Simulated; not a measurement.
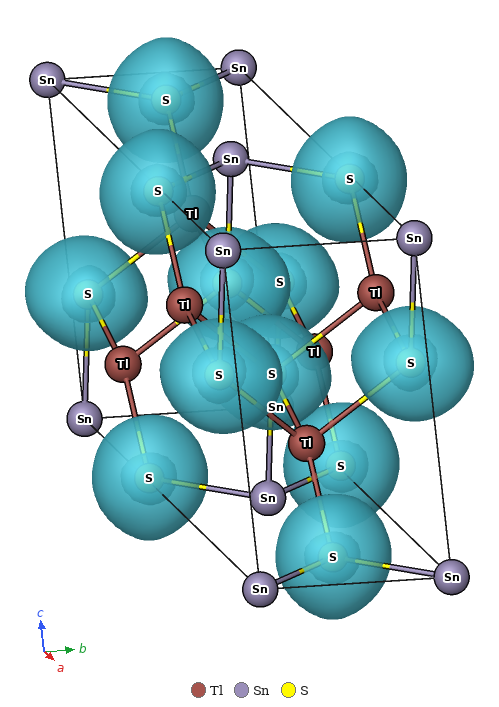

Tl2SnS4. Isosurface of the electron localisation function at 0.7 (cyan), seen slightly off an axis. Core shells and regions of very low density are left out. Sticks mark near contacts.

Space group C2/m (the run itself found P1); a cell that goes back to a database of computed crystals (as listed there, or changed since), not necessarily the ambient phase; started from the Ti2NiS4-12 prototype, which need not be the ambient phase; changed on purpose from its base cell (shaken).

Theory: DFT, PBEsol, plane waves, PAW.

In a PAW calculation such maps are meaningful between the atoms, not at the nuclei.

Q: Describe the localisation domains.

A: At this value the surface marks out eight regions wrapped around S (the valence shell of each), counted in one cell of 14 atoms. Regions shared between cells count once. Along the contacts the grid gives the following. Sn–S (2.63 Å): the ELF peaks at about 0.85 in the valence shell of S, 0.8 Å from its nucleus, and is about 0.45 at the midpoint. Tl–S (2.67 Å): the ELF peaks at about 0.85 in the valence shell of S, 0.8 Å from its nucleus, and drops to about 0.25 between the two atoms.

Time and hardware: the PBEsol relaxation behind this (7 atoms in its input) took 5.1 min on 4 threads of Intel Xeon at 2.5 GHz (Skylake/Cascade Lake), with a peak memory of 0.81 GiB. The command was `dft run input.yaml --threads 4 --pin off --max-ram 4608MiB --backend cpu --events-out ev --progress --plain --runs-dir out`. The host was shared with other jobs. The program was a development build.
